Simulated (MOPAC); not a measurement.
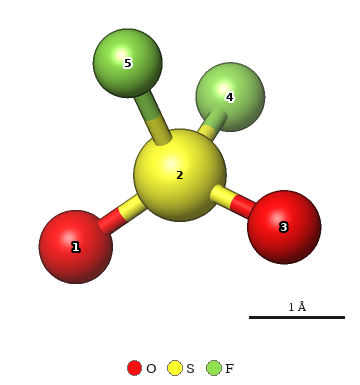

**Figure 1.** The starting structure (ball-and-stick view, seen at a tilt; atoms are numbered from 1 in the order of the input).

Run report: SO$_{2}$F$_{2}$, geometry relaxation

The run: geometry relaxation of SO$_{2}$F$_{2}$. Method and program: PM6-D3, closed shell, dispersion D3 (MOPAC 23.2.5).

The atoms were displaced at random from an optimised geometry.

### What the program printed
```
MOPAC v23.2.5
PM6-D3 CALCULATION RESULTS

 *  PM6-D3     - CORRECT DISPERSION USING D3 METHOD
 *  THREADS=1  - MULTI-THREADING NOT USED
 *  CYCLES=    - DO A MAXIMUM OF 300 STEPS
 *  GNORM      - EXIT WHEN GRADIENT NORM DROPS BELOW 0.050
 *  AUX        - OUTPUT AUXILIARY INFORMATION
 *  DISP       - PRINT DISPERSION AND HYDROGEN BOND ENERGIES
 *  BONDS      - FINAL BOND-ORDER MATRIX TO BE PRINTED
 *  MULLIK     - THE MULLIKEN ANALYSIS TO BE PERFORMED
PM6-D3 DISP BONDS CYCLES=300 GNORM=0.05 MULLIK AUX(PRECISION=6) THREADS=1
 PM6-D3 optimise

   ATOM   CHEMICAL          X               Y               Z
  NUMBER   SYMBOL      (ANGSTROMS)     (ANGSTROMS)     (ANGSTROMS)

     1       O         -0.38696400  *  -0.15025100  *   1.41327600  *
     2       S          0.06638000  *  -0.08398300  *   0.08180400  *
     3       O          1.13035300  *  -0.85174400  *  -0.42297500  *
     4       F         -1.14064400  *  -0.27120300  *  -0.83820700  *
     5       F          0.32609700  *   1.39195000  *  -0.25274400  *

          CARTESIAN COORDINATES

    NO.       ATOM           X           Y           Z

     1         O         -0.3870     -0.1503      1.4133
     2         S          0.0664     -0.0840      0.0818
     3         O          1.1304     -0.8517     -0.4230
     4         F         -1.1406     -0.2712     -0.8382
     5         F          0.3261      1.3920     -0.2527

           Empirical Formula: O2 S F2  =     5 atoms

      MOLECULAR POINT GROUP   :   C1

      RHF CALCULATION, NO. OF DOUBLY OCCUPIED LEVELS = 16

          Geometry optimization using EF

          DIAGONAL MATRIX USED AS START HESSIAN
```

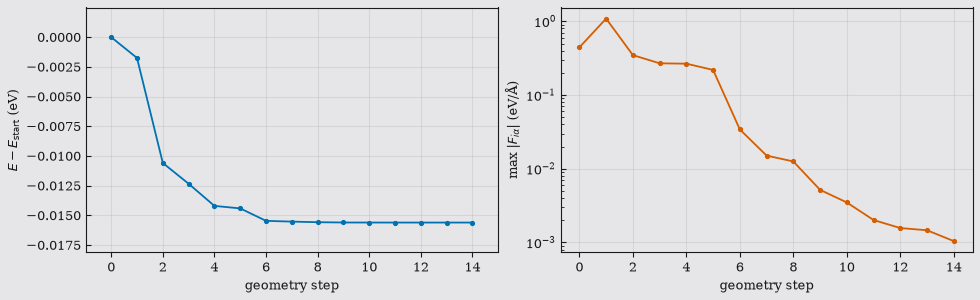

**Figure 2.** Progress of the relaxation, step by step (steps are counted from 0).

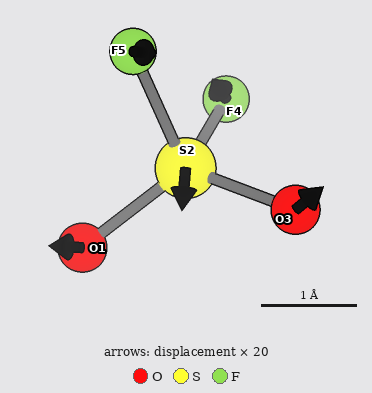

**Figure 3.** The starting structure with the displacements as black arrows, magnified 20 times (ball-and-stick view, seen at a tilt). The two geometries are laid on each other by the best rigid fit. The energy falls by 0.016 eV in 14 geometry steps. Largest force component: 0.44 eV/Å at the start, 0.001 eV/Å at the end. The largest move after the best rigid fit is that of S2, 0.024 Å. By element the largest moves are S 0.024 Å, F 0.022 Å, O 0.021 Å. Distances before and after: S2–F4 1.529 → 1.537 Å. Among the angles that change: O1–S2–O3 123.9° → 126.8°, F4–S2–F5 96.9° → 94.3°. (Atoms are counted from 1 in the order of the input.)

```
 CYCLE:     1 TIME:   0.008 TIME LEFT:  2.00D  GRAD.:    17.818 HEAT: -177.7864
 CYCLE:     2 TIME:   0.008 TIME LEFT:  2.00D  GRAD.:    36.077 HEAT: -177.8268
 CYCLE:     3 TIME:   0.000 TIME LEFT:  2.00D  GRAD.:    13.735 HEAT: -178.0306
 CYCLE:     4 TIME:   0.008 TIME LEFT:  2.00D  GRAD.:    11.902 HEAT: -178.0709
 CYCLE:     5 TIME:   0.000 TIME LEFT:  2.00D  GRAD.:    10.997 HEAT: -178.1139
 CYCLE:     6 TIME:   0.000 TIME LEFT:  2.00D  GRAD.:     7.778 HEAT: -178.1187
 CYCLE:     7 TIME:   0.000 TIME LEFT:  2.00D  GRAD.:     1.529 HEAT: -178.1429
 CYCLE:     8 TIME:   0.008 TIME LEFT:  2.00D  GRAD.:     0.699 HEAT: -178.1444
 CYCLE:     9 TIME:   0.000 TIME LEFT:  2.00D  GRAD.:     0.592 HEAT: -178.1455
 CYCLE:    10 TIME:   0.000 TIME LEFT:  2.00D  GRAD.:     0.266 HEAT: -178.1461
 CYCLE:    11 TIME:   0.000 TIME LEFT:  2.00D  GRAD.:     0.147 HEAT: -178.1462
 CYCLE:    12 TIME:   0.008 TIME LEFT:  2.00D  GRAD.:     0.104 HEAT: -178.1462
 CYCLE:    13 TIME:   0.000 TIME LEFT:  2.00D  GRAD.:     0.081 HEAT: -178.1462
 CYCLE:    14 TIME:   0.000 TIME LEFT:  2.00D  GRAD.:     0.057 HEAT: -178.1462
 CYCLE:    15 TIME:   0.000 TIME LEFT:  2.00D  GRAD.:     0.044 HEAT: -178.1462

     GRADIENT =  0.04425 IS LESS THAN CUTOFF =  0.05000

 -------------------------------------------------------------------------------
 PM6-D3 DISP BONDS CYCLES=300 GNORM=0.05 MULLIK AUX(PRECISION=6) THREADS=1
 PM6-D3 optimise

     GEOMETRY OPTIMISED USING EIGENVECTOR FOLLOWING (EF).
     SCF FIELD WAS ACHIEVED

                              PM6-D3 CALCULATION

          FINAL HEAT OF FORMATION =       -178.14624 KCAL/MOL =    -745.36388 KJ/MOL

          TOTAL ENERGY            =     -39195.85553 KCAL/MOL = ELECTRONIC ENERGY + CORE-CORE REPULSION
          ENERGY OF ATOMS         =      39018.34872 KCAL/MOL
                              SUM =       -177.50681 KCAL/MOL
          DISPERSION ENERGY       =         -0.63943 KCAL/MOL
                              SUM =       -178.14624 KCAL/MOL = FINAL HEAT OF FORMATION

          TOTAL ENERGY            =      -1699.69317 EV
          ELECTRONIC ENERGY       =      -4212.34046 EV
          CORE-CORE REPULSION     =       2512.64729 EV
          COSMO AREA              =         92.54 SQUARE ANGSTROMS
          COSMO VOLUME            =         75.44 CUBIC ANGSTROMS

          GRADIENT NORM           =          0.04425          =       0.01979 PER ATOM
          IONIZATION POTENTIAL    =         12.957234 EV
          HOMO LUMO ENERGIES (EV) =        -12.957 -0.974
          NO. OF FILLED LEVELS    =         16
          MOLECULAR WEIGHT        =        102.0556         POINT GROUP:  C2v

          MOLECULAR DIMENSIONS (Angstroms)

            Atom       Atom       Distance
            O     3    O     1     2.52162
            F     5    F     4     2.25418
            F     4    O     1     1.67620

          SCF CALCULATIONS        =         18

          WALL-CLOCK TIME         =      0.055 SECONDS
          COMPUTATION TIME        =      0.052 SECONDS

   ATOM   CHEMICAL          X               Y               Z
  NUMBER   SYMBOL      (ANGSTROMS)     (ANGSTROMS)     (ANGSTROMS)

     1       O         -0.40202984  *  -0.14114504  *   1.42411324  *
     2       S          0.07511483  *  -0.09634128  *   0.09792448  *
     3       O          1.13848176  *  -0.84815067  *  -0.44285076  *
     4       F         -1.13247545  *  -0.25302826  *  -0.83957421  *
     5       F          0.31294758  *   1.37817525  *  -0.26402347  *

                             CARTESIAN COORDINATES

   1    O       -0.402029840    -0.141145038     1.424113245
   2    S        0.075114831    -0.096341283     0.097924482
   3    O        1.138481763    -0.848150666    -0.442850761
   4    F       -1.132475446    -0.253028264    -0.839574208
   5    F        0.312947579     1.378175248    -0.264023473

           Empirical Formula: O2 S F2  =     5 atoms

      MOLECULAR POINT GROUP   :   C2v

                  EIGENVALUES
 -42.23507 -41.72331 -32.72824 -30.85014 -22.72389 -19.08701 -18.16802 -17.93602
 -17.30572 -16.79621 -16.66719 -15.29056 -13.93548 -13.89532 -13.11123 -12.95723
  -0.97434   2.10625   2.61670   3.44471   8.27716   8.32379   8.36209   9.04564
   9.18473

              NET ATOMIC CHARGES AND DIPOLE CONTRIBUTIONS

  ATOM NO.   TYPE          CHARGE      No. of ELECS.   s-Pop       p-Pop       d-Pop
    1          O          -0.821499        6.8215     1.86973     4.95177
    2          S           2.471811        3.5282     1.19486     1.88028     0.45304
    3          O          -0.821503        6.8215     1.86972     4.95179
    4          F          -0.414402        7.4144     1.97259     5.44181
    5          F          -0.414407        7.4144     1.97260     5.44181
 DIPOLE           X         Y         Z       TOTAL
 POINT-CHG.    -0.383     0.520    -0.513     0.825
 HYBRID        -0.097     0.131    -0.130     0.208
 SUM           -0.480     0.652    -0.642     1.033

          ATOMIC ORBITAL ELECTRON POPULATIONS

     Atom    s        px        py        pz      x^2-y^2     xz        z^2       yz        xy
    1  O   1.86973   1.75087   1.80406   1.39685
    2  S   1.19486   0.62701   0.61672   0.63656   0.09914   0.12544   0.09733   0.07540   0.05572
    3  O   1.86972   1.54031   1.67269   1.73879
    4  F   1.97259   1.67933   1.96609   1.79638
    5  F   1.97260   1.96054   1.53481   1.94646

          BONDING CONTRIBUTION OF EACH M.O.

  0.2221  0.1618  1.2685  1.1479  0.8545  1.0897  0.3795  0.1823  0.0752  0.3220
  0.5791  0.7461  0.7511  0.7376  0.5069  0.5148 -2.5157 -1.8000 -1.6766 -1.4868
 -0.4275 -0.2762 -0.1687 -0.5807 -0.6069

            (VALENCIES)   BOND ORDERS

     1  O     (1.698)     2  S 1.458     3  O 0.109     5  F 0.065     4  F 0.065

     2  S     (4.361)     1  O 1.458     3  O 1.458     4  F 0.723     5  F 0.723

     3  O     (1.698)     2  S 1.458     1  O 0.109     4  F 0.065     5  F 0.065

     4  F     (0.892)     2  S 0.723     3  O 0.065     1  O 0.065     5  F 0.038

     5  F     (0.891)     2  S 0.723     1  O 0.065     3  O 0.065     4  F 0.038

           MULLIKEN POPULATION ANALYSIS

        MULLIKEN POPULATIONS AND CHARGES

      NO.  ATOM   POPULATION      CHARGE
        1    O     6.871770     -0.871770
        2    S     3.385662      2.614338
        3    O     6.871777     -0.871777
        4    F     7.435394     -0.435394
        5    F     7.435397     -0.435397

 *                    *
 * JOB ENDED NORMALLY *
 *                    *

 TOTAL JOB TIME:             0.05 SECONDS

 == MOPAC DONE ==
```

### Trajectory as extended XYZ (Å, eV, eV/Å), 15 frames, from step=0 to step=14
```
5
Properties=species:S:1:pos:R:3:forces:R:3 step=0 energy=-7.70955
O    -0.3870   -0.1503    1.4133   -0.2301   0.1521   0.1500
S     0.0664   -0.0840    0.0818    0.1787  -0.2165   0.4432
O     1.1304   -0.8517   -0.4230    0.2024  -0.0374  -0.3539
F    -1.1406   -0.2712   -0.8382   -0.0629   0.1215  -0.1244
F     0.3261    1.3920   -0.2527   -0.0881  -0.0197  -0.1149
5
Properties=species:S:1:pos:R:3:forces:R:3 step=1 energy=-7.71130
O    -0.3927   -0.1450    1.4192   -0.3260   0.0519   0.6977
S     0.0694   -0.0903    0.1046    0.5276  -0.2180  -1.0883
O     1.1348   -0.8517   -0.4407   -0.3007   0.2665   0.1382
F    -1.1411   -0.2680   -0.8497    0.2018   0.1214   0.2097
F     0.3238    1.3920   -0.2601   -0.1027  -0.2218   0.0428
5
Properties=species:S:1:pos:R:3:forces:R:3 step=2 energy=-7.72014
O    -0.3981   -0.1424    1.4310    0.0641   0.0482  -0.3482
S     0.0742   -0.0944    0.0969   -0.2162   0.0867   0.1903
O     1.1342   -0.8490   -0.4419    0.0451  -0.0047  -0.0449
F    -1.1399   -0.2653   -0.8492    0.1896   0.0922   0.1765
F     0.3220    1.3899   -0.2602   -0.0825  -0.2224   0.0263
5
Properties=species:S:1:pos:R:3:forces:R:3 step=3 energy=-7.72188
O    -0.3994   -0.1408    1.4165   -0.0872   0.0219   0.1558
S     0.0732   -0.0929    0.0910   -0.0952   0.0448   0.2309
O     1.1335   -0.8459   -0.4379    0.2694  -0.1666  -0.2089
F    -1.1347   -0.2623   -0.8356   -0.0624   0.0440  -0.1014
F     0.3198    1.3807   -0.2566   -0.0247   0.0558  -0.0764
5
Properties=species:S:1:pos:R:3:forces:R:3 step=4 energy=-7.72375
O    -0.4033   -0.1382    1.4246   -0.0042   0.0024  -0.0194
S     0.0719   -0.0928    0.0974    0.2663  -0.2510  -0.0658
O     1.1387   -0.8477   -0.4475   -0.2106   0.1477   0.1208
F    -1.1321   -0.2595   -0.8395   -0.0315   0.0330  -0.0072
F     0.3176    1.3770   -0.2595   -0.0201   0.0680  -0.0285
5
Properties=species:S:1:pos:R:3:forces:R:3 step=5 energy=-7.72396
O    -0.4040   -0.1377    1.4251   -0.0007  -0.0394   0.0465
S     0.0753   -0.1000    0.1010   -0.0862   0.2191  -0.1535
O     1.1371   -0.8446   -0.4474    0.0659  -0.0822   0.0135
F    -1.1335   -0.2567   -0.8416    0.0517   0.0080   0.0637
F     0.3168    1.3803   -0.2628   -0.0308  -0.1056   0.0298
5
Properties=species:S:1:pos:R:3:forces:R:3 step=6 energy=-7.72501
O    -0.4032   -0.1396    1.4235    0.0058  -0.0031  -0.0093
S     0.0746   -0.0955    0.0972   -0.0212   0.0005   0.0341
O     1.1371   -0.8465   -0.4447    0.0300  -0.0244  -0.0087
F    -1.1333   -0.2576   -0.8391    0.0027   0.0232  -0.0013
F     0.3167    1.3788   -0.2613   -0.0172   0.0037  -0.0148
5
Properties=species:S:1:pos:R:3:forces:R:3 step=7 energy=-7.72507
O    -0.4034   -0.1398    1.4237    0.0044  -0.0045   0.0018
S     0.0745   -0.0959    0.0977    0.0146  -0.0040  -0.0034
O     1.1378   -0.8467   -0.4448   -0.0014  -0.0050   0.0105
F    -1.1329   -0.2565   -0.8390   -0.0031   0.0151  -0.0023
F     0.3160    1.3786   -0.2622   -0.0144  -0.0016  -0.0066
5
Properties=species:S:1:pos:R:3:forces:R:3 step=8 energy=-7.72512
O    -0.4033   -0.1406    1.4238    0.0056  -0.0017   0.0036
S     0.0749   -0.0961    0.0980    0.0104  -0.0046  -0.0126
O     1.1383   -0.8472   -0.4442   -0.0065  -0.0002   0.0114
F    -1.1328   -0.2549   -0.8389   -0.0008   0.0084  -0.0014
F     0.3148    1.3783   -0.2634   -0.0087  -0.0019  -0.0010
5
Properties=species:S:1:pos:R:3:forces:R:3 step=9 energy=-7.72515
O    -0.4028   -0.1416    1.4239    0.0052   0.0022   0.0012
S     0.0752   -0.0963    0.0980    0.0023  -0.0004  -0.0049
O     1.1388   -0.8477   -0.4430   -0.0049   0.0005   0.0036
F    -1.1327   -0.2532   -0.8389   -0.0002   0.0007  -0.0030
F     0.3136    1.3782   -0.2645   -0.0024  -0.0030   0.0031
5
Properties=species:S:1:pos:R:3:forces:R:3 step=10 energy=-7.72515
O    -0.4025   -0.1415    1.4239    0.0035   0.0023   0.0008
S     0.0752   -0.0963    0.0980   -0.0012  -0.0016  -0.0018
O     1.1387   -0.8478   -0.4428   -0.0024  -0.0008   0.0004
F    -1.1328   -0.2530   -0.8391    0.0015   0.0005  -0.0011
F     0.3134    1.3781   -0.2644   -0.0014  -0.0004   0.0017
5
Properties=species:S:1:pos:R:3:forces:R:3 step=11 energy=-7.72515
O    -0.4022   -0.1414    1.4240    0.0014   0.0011   0.0000
S     0.0751   -0.0963    0.0979   -0.0014   0.0005   0.0018
O     1.1387   -0.8479   -0.4427   -0.0010  -0.0020  -0.0019
F    -1.1327   -0.2529   -0.8394    0.0016  -0.0001   0.0001
F     0.3131    1.3781   -0.2642   -0.0006   0.0005   0.0000
5
Properties=species:S:1:pos:R:3:forces:R:3 step=12 energy=-7.72515
O    -0.4021   -0.1412    1.4241    0.0006   0.0005   0.0001
S     0.0751   -0.0963    0.0979   -0.0003   0.0001   0.0011
O     1.1386   -0.8480   -0.4427   -0.0013  -0.0015  -0.0016
F    -1.1327   -0.2530   -0.8395    0.0013   0.0001   0.0009
F     0.3131    1.3781   -0.2641   -0.0003   0.0008  -0.0006
5
Properties=species:S:1:pos:R:3:forces:R:3 step=13 energy=-7.72515
O    -0.4020   -0.1411    1.4241    0.0003   0.0000   0.0003
S     0.0751   -0.0964    0.0979    0.0008   0.0001   0.0001
O     1.1385   -0.8481   -0.4428   -0.0015  -0.0007  -0.0007
F    -1.1325   -0.2530   -0.8396    0.0003   0.0002   0.0011
F     0.3130    1.3781   -0.2640    0.0001   0.0004  -0.0008
5
Properties=species:S:1:pos:R:3:forces:R:3 step=14 energy=-7.72515
O    -0.4020   -0.1411    1.4241    0.0005   0.0000   0.0003
S     0.0751   -0.0963    0.0979    0.0006   0.0000  -0.0003
O     1.1385   -0.8482   -0.4429   -0.0010  -0.0003  -0.0004
F    -1.1325   -0.2530   -0.8396   -0.0003   0.0003   0.0010
F     0.3129    1.3782   -0.2640    0.0003   0.0000  -0.0006
```

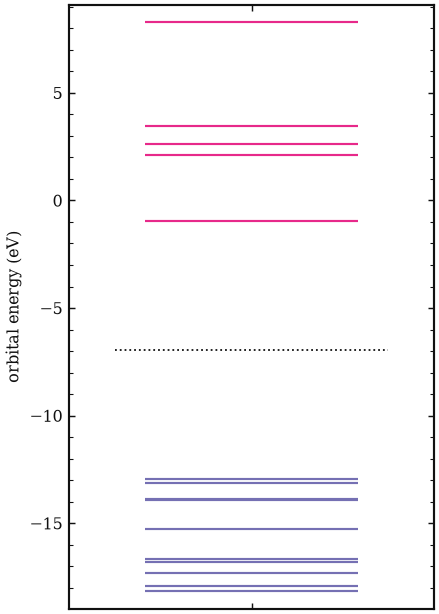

**Figure 4.** Orbital energies near the frontier; the dotted line parts filled from empty levels, and levels within 0.02 eV of each other stand side by side. Highest filled −12.96 eV, lowest empty −0.97 eV, 11.99 eV apart.

The run was set up as follows.

### Input file (job.mop)
```
PM6-D3 DISP BONDS CYCLES=300 GNORM=0.05 MULLIK AUX(PRECISION=6) THREADS=1
PM6-D3 optimise

O     -0.386964    -0.150251     1.413276
S      0.066380    -0.083983     0.081804
O      1.130353    -0.851744    -0.422975
F     -1.140644    -0.271203    -0.838207
F      0.326097     1.391950    -0.252744
```

Launched with:
```bash
mopac job.mop
```

### Results in brief

| quantity | value |
| --- | --- |
| outcome | converged |
| total energy | −62.462572 hartree |
| dispersion energy | −0.001019 hartree |
| heat of formation | −178.15 kcal/mol |
| basis functions | 25 |
| largest force | 0.001 eV/Å |
| HOMO | −12.96 eV |
| LUMO | −0.97 eV |
| dipole moment | 1.03 D |
| hardware | 1 thread of Arm Neoverse N1, 98 GiB of memory available, shared host |
| peak memory | 0.085 GiB |

### Notes

MOPAC's energies along a path are heats of formation.
